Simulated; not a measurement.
# Stack of 2H-MoSSe under Hf2CO2 MXene, shifted by two thirds of the diagonal in a perpendicular field

What dipole does a perpendicular field induce in the stack of 2H-MoSSe under Hf2CO2 MXene, shifted by two thirds of the diagonal, and does the gap follow? A positive field points along +c.

Main program and level: unnamed code; plane-wave DFT, PBE-D3(BJ), built-in PAW.

## Step 1: Set-up

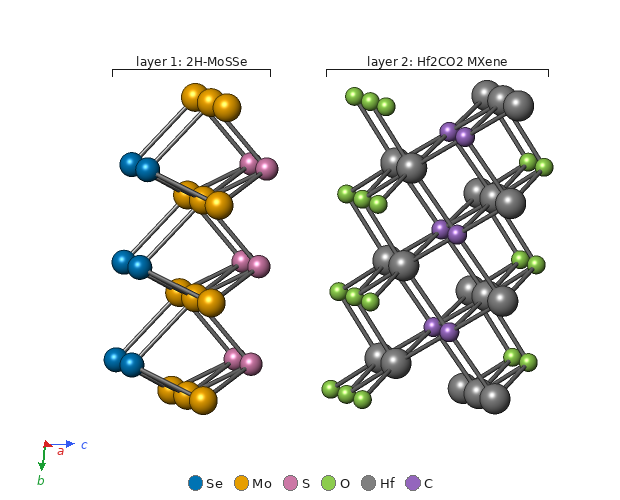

The cell as given, from the side, with the c axis across the page (selenium blue, molybdenum orange, sulfur pink, oxygen green, hafnium grey, carbon purple). 2×3×1 cells are drawn. Bonds to atoms that aren't drawn are left out. Some periodic images of atoms are drawn too.

The cell holds 8 atoms: 1 Se, 1 Mo, 1 S, 2 O, 2 Hf and 1 C. Its edges and angles: a = 3.269 Å, b = 3.269 Å, c = 53.596 Å, α = 90.0°, β = 90.0°, γ = 120.0°. Regions: layer 1: 2H-MoSSe, 3 atoms (1 Se, 1 Mo and 1 S); layer 2: Hf2CO2 MXene, 5 atoms (2 O, 2 Hf and 1 C). Vacuum lies along c.

## Step 2: Relaxing the slab

The starting cell is a guess, so the in-plane lattice and the atoms are relaxed first, with the slab cut off from its images along the normal.

input.yaml

```yaml
crystal:
  lattice:
    - [3.2695, 0.0, 0.0]
    - [-1.63475, 2.8314700577, 0.0]
    - [0.0, 0.0, 53.596018176]
  atoms:
    - { symbol: Se, position: [0.3333333333, 0.6666666667, 0.3946188676] }
    - { symbol: Mo, position: [0.0, 0.0, 0.4283606553] }
    - { symbol: S, position: [0.3333333333, 0.6666666667, 0.4579271411] }
    - { symbol: O, position: [0.0, 0.0, 0.5129685435] }
    - { symbol: Hf, position: [0.3333333333, 0.6666666667, 0.5349612523] }
    - { symbol: C, position: [0.6666666667, 0.3333333333, 0.5591748379] }
    - { symbol: Hf, position: [0.0, 0.0, 0.5833884235] }
    - { symbol: O, position: [0.3333333333, 0.6666666667, 0.6053811324] }
  periodic: [true, true, false]
kpoints:
  mp_grid: { grid: [12, 12, 1] }
hamiltonian:
  xc: pbe
  dispersion: d3bj
scf:
  occupations: { method: fermi_dirac, width: 0.05 }
  convergence: { dr2_threshold: 1.0e-09 }
relax:
  f_tol: 0.004
  max_steps: 90
  cell: {}
output:
  write_potential: true
  write_density: true
  volumetric_format: npy
```

Started as:

```console
> dft run input.yaml --threads 2 --pin off --max-ram 3072MiB --backend cpu --events-out ev --progress --plain --runs-dir out
```

Numbers of over 12 decimals in the logs are rounded to 6 here.

The log of the run:

```text
Warning: relax.cell: scf.convergence.dr2_threshold = 1e-9 eV is looser than the 1.7639780205e-10 eV advised for a relaxation that steers and ends on the stress (1e-10 eV for each atom of the cell: 8, times the square of relax.cell.stress_2d_tol = 0.05 N/m over 21.3 Å (the atoms' height at the walk's start and 5 Å past either face), 2.348e-2 GPa, over a crystal's default 0.05). What an SCF threshold leaves in a stress goes as its square root, and in the free energy as the threshold itself, and one threshold admits the most on a small cell: [figures from the program's tests cut] Set scf.convergence.dr2_threshold to 1.7639780205e-10 eV or tighter. [rest of the remark cut]
Engine: dft, x86_64-unknown-linux-gnu
Pseudopotentials: kind: paw
Pseudopotential: Se, paw, valence charge 16, recommended cutoff 420 eV (normal), Se.paw
Pseudopotential: Mo, paw, valence charge 14, recommended cutoff 420 eV (normal), Mo.paw
Pseudopotential: S, paw, valence charge 6, recommended cutoff 420 eV (normal), S.paw
Pseudopotential: O, paw, valence charge 6, recommended cutoff 420 eV (normal), O.paw
Pseudopotential: Hf, paw, valence charge 26, recommended cutoff 420 eV (normal), Hf.paw
Pseudopotential: C, paw, valence charge 4, recommended cutoff 420 eV (normal), C.paw
Functional definition: PBE
  parameter kappa = 0.804
  parameter beta = 0.066725
  exchange = pbe_x(kappa = kappa, mu = beta*pi^2/3)
  correlation = pbe_c(beta = beta)
Crystal: 8 atoms, lattice volume = 496.165 Å³
Basis set: ecut = 420 eV, 9887 PW (Γ), exchange–correlation on 48×48×720 points (8 copies of the dense FFT grid, shifted against one another)
Bands: 63, of which v1, the nominal top of the filled ones, is band 52 counted from 1 (51 counted from 0)
Symmetry: 6 space group operations
Space group: P3m1 (ITA 156), of the structure as read, at distance tolerance 7.9e-5 Å
k-points: 19 of 144 (time reversal used)
Non-local potential: Se, projectors of the file, l = 0: 2, l = 1: 2, l = 2: 3, l = 3: 1
Non-local potential: Mo, projectors of the file, l = 0: 3, l = 1: 2, l = 2: 2, l = 3: 1
Non-local potential: S, projectors of the file, l = 0: 2, l = 1: 2, l = 2: 2
Non-local potential: O, projectors of the file, l = 0: 2, l = 1: 2, l = 2: 1
Non-local potential: Hf, projectors of the file, l = 0: 3, l = 1: 2, l = 2: 2, l = 3: 3
Non-local potential: C, projectors of the file, l = 0: 2, l = 1: 2, l = 2: 1
PAW form: soft (Blöchl's): semilocal exchange-correlation on the pseudo side does not see the compensation charge
PAW one-centre angular grid: Se, 590 points (default); XC on 64 Gauss nodes
PAW one-centre angular grid: Mo, 590 points (default); XC on 64 Gauss nodes
PAW one-centre angular grid: S, 110 points (default); XC on 64 Gauss nodes
PAW one-centre angular grid: O, 110 points (default); XC on 64 Gauss nodes
PAW one-centre angular grid: Hf, 590 points (default); XC on 64 Gauss nodes
PAW one-centre angular grid: C, 110 points (default); XC on 64 Gauss nodes
Initial density: superposition of atomic densities (neutral atoms: chi_scale 0, normalization atom), corrected by the library's trained network
Initial wavefunctions: pseudopotential atomic-orbital guess
Functional: x = pbe(κ = 0.804, μ = 0.219515), c = pbe(β = 0.066725)
SCF iter   1: F=—  HF=-44165.576224 eV  |F-HF|=—  |Δ(HF+E_count)|=         —  Δρ=3.64e-3  dr2=8.25e-1  ethr=1.77e-3  ⟨swp⟩=12.4  Hψ=7141  notcnv=0  defer=22
preconditioner: auto → Resta (q_TF=auto, 2.103 Å⁻¹)  ε∞=2.5  [insulator: Δε(μ)=0.761 eV  Ē_g=11.454 eV  σ=0.050 eV  W_gap=1.00  n_scr=34 (ndim 8)  ℏωp=13.9 eV  f_vac=0.732  D(μ)=0.00/eV (n_scr^D=0)  ε∞_Penn≈2.5  vacuum switching on, ρ_ref=9.5e-3 e/Å³]
SCF iter   2: F=—  HF=-44165.923240 eV  |F-HF|=—  |Δ(HF+E_count)|=   3.47e-1  Δρ=9.54e-3  dr2=2.49e1  ethr=7.94e-4  ⟨swp⟩=4.7  Hψ=2257  notcnv=0  defer=73  recentre
preconditioner: auto → LDOS  [metal: Δε(μ)=0.026 eV  Ē_g=11.744 eV  σ=0.050 eV  W_gap=0.13  n_scr=34 (ndim 8)  ℏωp=13.9 eV  f_vac=0.733  D(μ)=4.24/eV (n_scr^D=20)  β→1.0]
SCF iter   3: F=—  HF=-44165.550442 eV  |F-HF|=—  |Δ(HF+E_count)|=   3.73e-1  Δρ=2.46e-3  dr2=4.76e-1  ethr=7.94e-4  ⟨swp⟩=4.1  Hψ=1994  notcnv=0  defer=63
SCF iter   4: F=—  HF=-44165.524997 eV  |F-HF|=—  |Δ(HF+E_count)|=   2.54e-2  Δρ=1.14e-3  dr2=1.66e-1  ethr=4.58e-4  ⟨swp⟩=3.0  Hψ=1835  notcnv=0  defer=76
SCF iter   5: F=—  HF=-44165.519926 eV  |F-HF|=—  |Δ(HF+E_count)|=   5.07e-3  Δρ=7.22e-4  dr2=1.16e-1  ethr=1.59e-4  ⟨swp⟩=2.2  Hψ=1500  notcnv=0  defer=77
SCF iter   6: F=—  HF=-44165.513734 eV  |F-HF|=—  |Δ(HF+E_count)|=   6.19e-3  Δρ=5.12e-4  dr2=6.36e-2  ethr=1.11e-4  ⟨swp⟩=1.4  Hψ=1199  notcnv=0  defer=77
SCF iter   7: F=—  HF=-44165.509359 eV  |F-HF|=—  |Δ(HF+E_count)|=   4.37e-3  Δρ=2.50e-4  dr2=5.00e-4  ethr=6.12e-5  ⟨swp⟩=1.9  Hψ=1543  notcnv=0  defer=79
SCF iter   8: F=—  HF=-44165.509632 eV  |F-HF|=—  |Δ(HF+E_count)|=   2.72e-4  Δρ=1.91e-4  dr2=8.46e-4  ethr=4.81e-7  ⟨swp⟩=3.8  Hψ=2577  notcnv=0  defer=79
SCF iter   9: F=—  HF=-44165.509592 eV  |F-HF|=—  |Δ(HF+E_count)|=   3.96e-5  Δρ=9.23e-5  dr2=7.22e-4  ethr=4.81e-7  ⟨swp⟩=2.9  Hψ=1752  notcnv=0  defer=79
SCF iter  10: F=—  HF=-44165.509638 eV  |F-HF|=—  |Δ(HF+E_count)|=   4.60e-5  Δρ=8.92e-5  dr2=1.68e-3  ethr=4.81e-7  ⟨swp⟩=2.8  Hψ=1570  notcnv=0  defer=79  recentre
SCF iter  11: F=—  HF=-44165.509580 eV  |F-HF|=—  |Δ(HF+E_count)|=   5.80e-5  Δρ=4.54e-5  dr2=3.08e-4  ethr=4.81e-7  ⟨swp⟩=2.6  Hψ=1515  notcnv=0  defer=79
SCF iter  12: F=—  HF=-44165.509567 eV  |F-HF|=—  |Δ(HF+E_count)|=   1.29e-5  Δρ=1.20e-5  dr2=8.68e-6  ethr=2.97e-7  ⟨swp⟩=1.2  Hψ=1147  notcnv=0  defer=79
SCF iter  13: F=—  HF=-44165.509367 eV  |F-HF|=—  |Δ(HF+E_count)|=   2.00e-4  Δρ=5.50e-6  dr2=4.56e-7  ethr=8.35e-9  ⟨swp⟩=2.8  Hψ=1754  notcnv=0  defer=79
SCF iter  14: F=—  HF=-44165.509367 eV  |F-HF|=—  |Δ(HF+E_count)|=   1.53e-7  Δρ=6.85e-6  dr2=1.71e-6  ethr=4.39e-10  ⟨swp⟩=3.4  Hψ=2596  notcnv=0  defer=79
SCF iter  15: F=—  HF=-44165.509367 eV  |F-HF|=—  |Δ(HF+E_count)|=   4.81e-8  Δρ=2.58e-6  dr2=4.88e-8  ethr=4.39e-10  ⟨swp⟩=2.9  Hψ=1761  notcnv=0  defer=79
SCF iter  16: F=—  HF=-44165.509367 eV  |F-HF|=—  |Δ(HF+E_count)|=   3.67e-9  Δρ=4.61e-7  dr2=1.47e-9  ethr=4.69e-11  ⟨swp⟩=3.1  Hψ=2383  notcnv=0  defer=79
SCF iter  17: F=-44165.509367 eV  HF=-44165.509367 eV  |F-HF|=3.64e-10  |Δ(HF+E_count)|=   4.24e-9  Δρ=1.94e-7  dr2=6.79e-10  ethr=1.00e-12  ⟨swp⟩=13.6  Hψ=11788  notcnv=0
SCF 1 converged in 17 iterations: F = -44165.509367 eV  dr2 = 6.79e-10
[...]
relax step   9: F+E_penalty+E_count = -44166.58852144 eV  Δ(F+E_penalty+E_count) = -4.042e-6 eV  max|allowed force component| = 4.258e-3 eV/Å  Δτ_max = 0.0034 Å  P = -0.001 N/m  Ω = 490.192 Å³  energy of the carried Pulay correction = +2.705e-3 eV  fix = [c, alpha, beta]  reactions: c -0.000 N/m  (10 SCF iters, accepted)
relax step  10: F+E_penalty+E_count = -44166.58851748 eV  Δ(F+E_penalty+E_count) = +3.960e-6 eV  max|allowed force component| = 2.471e-3 eV/Å  Δτ_max = 0.0003 Å  P = -0.005 N/m  Ω = 490.201 Å³  energy of the carried Pulay correction = +2.701e-3 eV  fix = [c, alpha, beta]  reactions: c -0.000 N/m  (7 SCF iters, accepted)
relax step  11: F+E_penalty+E_count = -44166.58603991 eV  Δ(F+E_penalty+E_count) = +2.478e-3 eV  max|allowed force component| = 1.854e-3 eV/Å  Δτ_max = 0.0000 Å  P = -0.063 N/m  Ω = 490.201 Å³  fix = [c, alpha, beta]  reactions: c -0.000 N/m  stress off target by 6.32e-2 N/m on what of the cell is left free  SCF on the basis re-selected at this cell (its energy is not comparable with the rows above)  (6 SCF iters)
relax step  12: F+E_penalty+E_count = -44166.58614775 eV  Δ(F+E_penalty+E_count) = -1.078e-4 eV  max|allowed force component| = 7.556e-3 eV/Å  Δτ_max = 0.0007 Å  P = +0.090 N/m  Ω = 489.951 Å³  energy of the carried Pulay correction = +1.123e-4 eV  fix = [c, alpha, beta]  (8 SCF iters, rejected (line search))
relax step  13: F+E_penalty+E_count = -44166.58609386 eV  Δ(F+E_penalty+E_count) = -5.395e-5 eV  max|allowed force component| = 3.831e-4 eV/Å  Δτ_max = 0.0005 Å  P = -0.001 N/m  Ω = 490.090 Å³  energy of the carried Pulay correction = +4.981e-5 eV  fix = [c, alpha, beta]  reactions: c -0.000 N/m  (7 SCF iters, accepted)
iter 1 solved again at ethr=2.69e-7 eV; its pass at ethr=3.10e-3 eV (dr2=2.79e-4 eV) is discarded
SCF iter   1: F=—  HF=-44166.586226 eV  |F-HF|=—  |Δ(HF+E_count)|=         —  Δρ=1.81e-6  dr2=2.44e-8  ethr=2.69e-7  ⟨swp⟩=7.0  Hψ=13484  notcnv=0  defer=1
eigensolver tolerance schedule: the retry pair's looser diagonalisation over-reported the residual by 11436.68 of it (diagonalisation noise at 112.79 of the residual, at the tolerance the schedule requests for it); recorded, not acted on — ethr = c·dr2/N_el stays at c = 1.0e-1
preconditioner: auto → Resta (q_TF=auto, 2.107 Å⁻¹)  ε∞=2.4  [insulator: Δε(μ)=0.696 eV  Ē_g=11.812 eV  σ=0.050 eV  W_gap=1.00  n_scr=34 (ndim 8)  ℏωp=14.0 eV  f_vac=0.745  D(μ)=0.00/eV (n_scr^D=0)  ε∞_Penn≈2.4  vacuum switching on, ρ_ref=1.0e-2 e/Å³]
SCF iter   2: F=—  HF=-44166.586032 eV  |F-HF|=—  |Δ(HF+E_count)|=   1.94e-4  Δρ=1.38e-6  dr2=3.27e-8  ethr=2.35e-11  ⟨swp⟩=7.5  Hψ=5991  notcnv=0
SCF iter   3: F=—  HF=-44166.586032 eV  |F-HF|=—  |Δ(HF+E_count)|=   4.27e-9  Δρ=8.03e-7  dr2=3.30e-9  ethr=2.35e-11  ⟨swp⟩=2.9  Hψ=1547  notcnv=0
SCF iter   4: F=—  HF=-44166.586032 eV  |F-HF|=—  |Δ(HF+E_count)|=  1.46e-11  Δρ=5.35e-7  dr2=2.12e-9  ethr=3.18e-12  ⟨swp⟩=3.2  Hψ=1941  notcnv=0
SCF iter   5: F=—  HF=-44166.586032 eV  |F-HF|=—  |Δ(HF+E_count)|=  2.62e-10  Δρ=2.02e-7  dr2=1.31e-9  ethr=2.04e-12  ⟨swp⟩=3.0  Hψ=2330  notcnv=0
SCF iter   6: F=-44166.586032 eV  HF=-44166.586032 eV  |F-HF|=1.05e-9  |Δ(HF+E_count)|=  5.46e-10  Δρ=8.95e-8  dr2=1.17e-10  ethr=1.00e-12  ⟨swp⟩=18.9  Hψ=11349  notcnv=0
SCF 14 converged in 6 iterations: F = -44166.586032 eV  dr2 = 1.17e-10
relax step  14: F+E_penalty+E_count = -44166.58603190 eV  Δ(F+E_penalty+E_count) = +6.196e-5 eV  max|allowed force component| = 3.829e-4 eV/Å  Δτ_max = 0.0000 Å  P = -0.002 N/m  Ω = 490.090 Å³  fix = [c, alpha, beta]  reactions: c -0.000 N/m  stress off target by 1.69e-3 N/m on what of the cell is left free  SCF on the basis re-selected at this cell (its energy is not comparable with the rows above)  (6 SCF iters)
basis re-selected at this cell: Δ(F+E_penalty+E_count) = +6.196e-5 eV, ΔP = -0.001 N/m vs the last step (what re-selecting the basis moved, of the pressure what is left beyond the Pulay correction that the steps carried, after the strain that the cell walked since its last selection, with what the two solves' SCF thresholds leave and, on support functions, any second-order correction that the steps lacked; it is no m [...]
WARN: The output density's exchange-correlation potential varies sharply where the density is thin. Do not read a vacuum level from v_tot or v_xc, or from such a field of the output density. On a cell that repeats whose density bears no net charge and no dipole along the vacuum's axis use v_es (v_loc + v_h of the components); under efield.dipole_correction with no amplitude use v_es + v_field, which holds any externa [...]
SCF converged after 6 iterations
Free energy (F): -44166.586032 eV
Harris-Foulkes:  -44166.586032 eV  (|F-HF|=1.05e-9)
Internal energy: -44166.586008 eV  (E = F + TS)
E sigma→0 (E₀):  -44166.586020 eV
Entropy (-TS):   -0.000024 eV (-0.003 meV/atom)
Fermi energy:    -4.569488 eV
--- Per-component energies (eV) ---
  E_band       = -2532.796259
  E_kinetic    = 1951.253334
  E_local      = -1004710.293284  (includes V_loc(G=0)·N_el)
  E_nonlocal   = -2788.243858
  E_hartree    = 500686.318639
  E_xc         = -1182.225397
  E_vxc        = -1197.224563  (∫ρ·V_xc dr)
  E_paw        = -19983.139683  (= ΣΔE_a)
  E_vpaw       = 2839.065911  (= ΣTr[D̂ρ^β])
  E_aug_tail   = 0.004334  (compensation charges beyond the density's cutoff)
  E_ewald      = 481861.988776
  E_disp       = -2.248869  (pairwise vdW)
  E_smearing   = -0.000024  (= −TS)
  E_closure    = -0.000000  (closes the sum)
  Σ components = -44166.586032   (vs F -44166.586032, Δ=0.00e0)
--- Forces (eV/Å), atoms counted from 1 ---
  atom   1  Se     0.00000000     0.00000000     0.00000220
  atom   2  Mo    -0.00000000     0.00000000     0.00028297
  atom   3  S      0.00000000     0.00000000    -0.00038294
  atom   4  O     -0.00000000    -0.00000000     0.00024722
  atom   5  Hf     0.00000000    -0.00000000     0.00001394
  atom   6  C      0.00000000    -0.00000000    -0.00005122
  atom   7  Hf     0.00000000     0.00000000    -0.00028176
  atom   8  O      0.00000000     0.00000000     0.00016948
  max |Σ_I F_I| component: 1.15e-7 eV/Å
--- 2D stress c σ (N/m, compression-positive) ---
       -0.001689       0.000000      -0.000000
       -0.000000      -0.001689      -0.000000
       -0.000000      -0.000000      -0.000000
  P = ½ c Tr σ = -0.0017 N/m
--- Band table (eV; the first three rows and the last of 19) ---
  k-point 0: bands = [... 48 lower, -6.3780, -5.4862, -4.9143, -4.9143, -2.9581, -2.9581, -2.6542, -2.6542, ... 7 higher]
  k-point 1: bands = [... 48 lower, -6.2384, -5.6397, -5.4354, -5.1714, -3.1299, -2.9628, -2.8576, -2.7106, ... 7 higher]
  k-point 2: bands = [... 48 lower, -6.6174, -6.0429, -5.8448, -5.6253, -3.6060, -3.1549, -3.0969, -3.0709, ... 7 higher]
  k-point 18: bands = [... 48 lower, -7.4344, -7.3861, -7.3772, -5.7787, -4.2182, -2.8928, -2.5097, -2.3130, ... 7 higher]
  the weakly bound empty levels are not read free of the cell's end (no_gap_told)
--- Relaxed structure (12 steps of the walk, 11 accepted, 2 SCFs on fresh bases) ---
  F+E_penalty+E_count = -44166.58603190 eV   max|allowed force component| = 3.829e-4 eV/Å   (the final SCF, on the basis selected at the relaxed cell)
  cell:  # Å, volume = 490.0904 Å³
    - [3.249425, -7.429237237332404e-19, 0]
    - [-1.624713, 2.814085, 0]
    - [0, 0, 53.596018176]
  atoms:
    - { symbol: Se, position: [0.333333, 0.666667, 0.402301] }
    - { symbol: Mo, position: [-7.306053295046598e-17, 1.7636355338020468e-17, 0.433969] }
    - { symbol: S, position: [0.333333, 0.666667, 0.462272] }
    - { symbol: O, position: [-8.410654033828119e-17, 1.763635533802048e-17, 0.512507] }
    - { symbol: Hf, position: [0.333333, 0.666667, 0.529915] }
    - { symbol: C, position: [0.666667, 0.333333, 0.555610] }
    - { symbol: Hf, position: [-8.707913116931645e-17, 1.7636355338020487e-17, 0.581294] }
    - { symbol: O, position: [0.333333, 0.666667, 0.598914] }
```

The job ended after 19 min (2 threads of Intel Xeon at 2.50GHz (Skylake/Cascade Lake), shared host; peak memory 1.1 GiB; 37 min of CPU time).

The steps of the relaxation:

```csv
step,energy less that of the first step (eV),largest force component (eV/Å),volume (Å³)
1,0.0000,4.5150,496.16
2,-0.6434,3.1714,490.42
3,-1.0306,0.1330,498.32
4,-1.0399,0.1262,497.23
5,-1.0684,0.1953,489.62
6,-1.0770,0.1067,489.83
7,-1.0789,0.0167,490.19
8,-1.0791,0.0050,490.19
9,-1.0792,0.0043,490.19
10,-1.0791,0.0025,490.20
11*,-1.0767,0.0019,490.20
12,-1.0768,0.0076,489.95
13,-1.0767,0.0004,490.09
14*,-1.0767,0.0004,490.09
```

Relaxation steps marked * repeat the geometry before them on a plane-wave basis chosen anew for their cell, so energy and pressure can jump there. Relaxation step 12 was tried and not accepted.

Forces are held to the 6 operations that the run works with; a distortion that breaks them can't arise in this run.

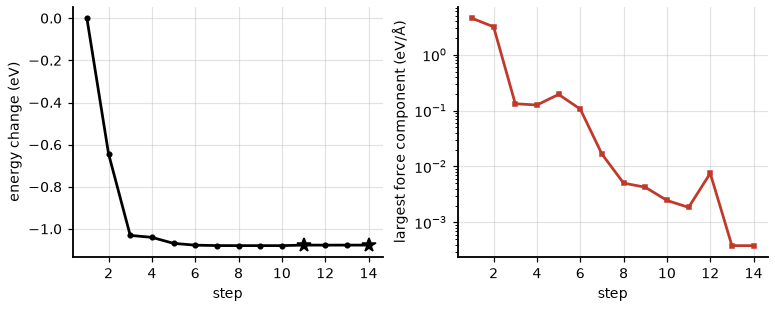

Energy and largest force along the relaxation. Stars mark steps on a basis chosen anew.

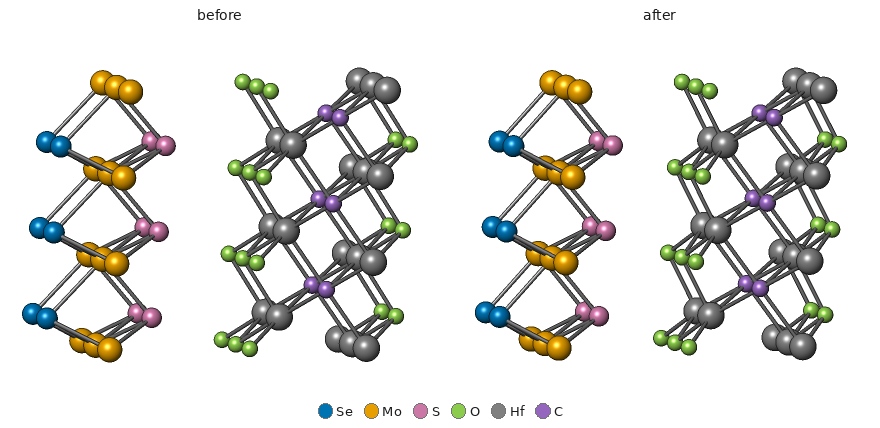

Before and after, at one scale. Bonds to atoms that aren't drawn are left out.

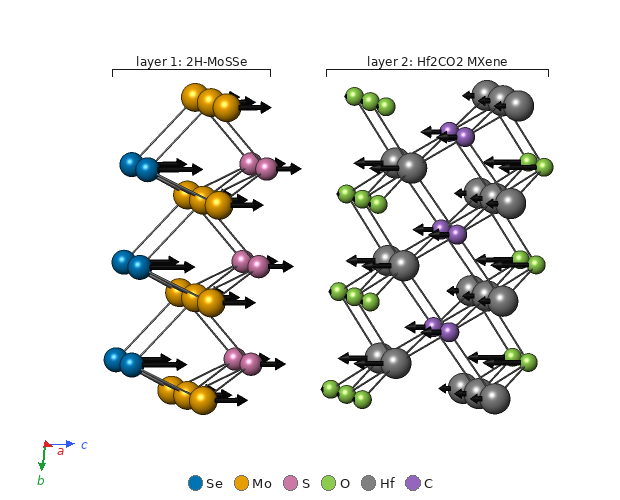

Displacements in the relaxation, exaggerated, measured against the changing cell; the longest in the cell stands for 0.41 Å. Bonds to atoms that aren't drawn are left out. 2×3×1 cells are drawn. Some periodic images of atoms are drawn too.

```csv
cell as run,before,after,change
a (Å),3.269,3.249,-0.6 %
b (Å),3.269,3.249,-0.6 %
```

The atoms that moved most (Å, along periodic axes as changes of fractional coordinates times the final cell, across vacuum about the mean position):

```csv
atom,dx,dy,dz,length
Se1,0.000,0.000,0.412,0.412
O8,0.000,0.000,-0.347,0.347
Mo2,0.000,0.000,0.301,0.301
Hf5,0.000,0.000,-0.270,0.270
S3,0.000,0.000,0.233,0.233
C6,0.000,0.000,-0.191,0.191
Hf7,0.000,0.000,-0.112,0.112
O4,0.000,0.000,-0.025,0.025
```

The lattice constant a goes from 3.269 to 3.249 Å.

(Part 1 of 2 ends here.)

[Logs are printed without paths, hosts, clocks, repeated set-up lines and the standing remarks that a program may print on its own settings, such as how far it seeks lower states.]

[Hosts, paths, dates, database ids (printed as entryN), source tags and the programs' standing remarks are cut or masked in the printed files.]

[Maps of the electrostatic potential energy from the program leave out the sawtooth potential of an applied field or a dipole correction, so their vacuum need not be flat; planar profiles and work functions include it.]
